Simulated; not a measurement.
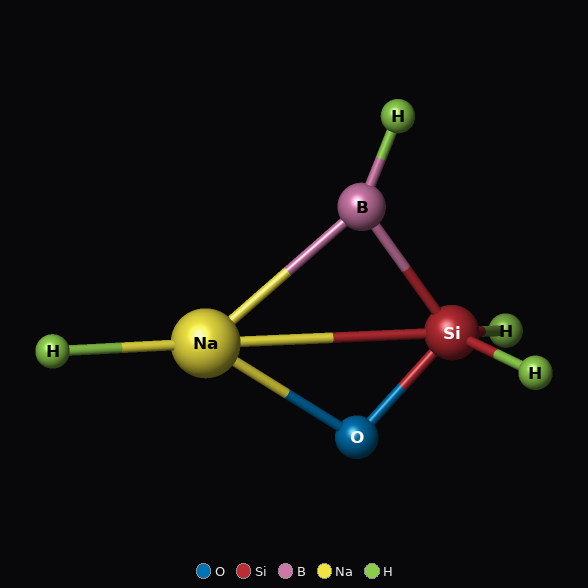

Starting geometry of the run.

The calculation was set up as follows.

```yaml
crystal:
  periodic: [false, false, false]
  atoms:
    - {symbol: O, position_ang: [-0.838501, 0.643552, -0.953264]}
    - {symbol: Si, position_ang: [0.334760, 0.464263, 0.295837]}
    - {symbol: B, position_ang: [0.341907, -1.488969, 0.613712]}
    - {symbol: Na, position_ang: [-1.318426, -1.584919, -1.281816]}
    - {symbol: H, position_ang: [-2.198702, -2.938683, -2.410239]}
    - {symbol: H, position_ang: [1.604844, 1.019341, -0.278291]}
    - {symbol: H, position_ang: [-0.125680, 1.410016, 1.364775]}
    - {symbol: H, position_ang: [1.004501, -2.012808, 1.463752]}
basis:
  gaussian: {orbitals: def2-SVP}
hamiltonian: {xc: pbe, dispersion: d4}
relax: {f_tol: 0.03, max_steps: 250}
```

It was started with:

```sh
dft run in.yaml --threads 2 --pin off --events-out ev --progress --plain --max-ram 4352MiB
```

What the program printed (its end):

```
900 factors; their error is unknown
mean field -15065.52043733 eV, -553.6476642953 hartree, gradient 2.1e-5 eV, S^2 0.000000; 1 other end points of the search recorded, 0 dependent functions left out
the calculation of the forces begins
reference -15065.52049368 eV, -553.6476663663 hartree; 21, 21 occupied and 60, 60 virtual orbitals, 900 factors
Total energy: -15065.67670851 eV, -553.6534071553 hartree
Atom 0 at    -0.935622     0.810508    -1.155898 Å, force    -0.020824    -0.007181    -0.020612 eV/Å
Atom 1 at     0.093063     0.316446     0.010675 Å, force     0.020536    -0.000842     0.019007 eV/Å
Atom 2 at     0.081642    -1.698496     0.258234 Å, force     0.012754    -0.001307     0.013491 eV/Å
Atom 3 at    -1.955710    -0.684545    -2.110554 Å, force     0.012824     0.015989     0.013379 eV/Å
Atom 4 at    -0.619143    -2.434090    -0.455957 Å, force    -0.010456    -0.001070    -0.008841 eV/Å
Atom 5 at     1.574009     0.641005    -0.225246 Å, force    -0.022093    -0.001859     0.010485 eV/Å
Atom 6 at    -0.166712     0.882692     1.410766 Å, force     0.007602    -0.008565    -0.024868 eV/Å
Atom 7 at     0.733177    -2.321727     1.082445 Å, force    -0.000342     0.004835    -0.002041 eV/Å
Dipole moment:    -0.943457    -0.887555    -0.929696 e Å
```

Time and hardware: the calculation behind this (8 atoms in its input) needed 17 s (wall time) on 2 threads of AMD EPYC 9B45. The host was shared, and the program was a development build.
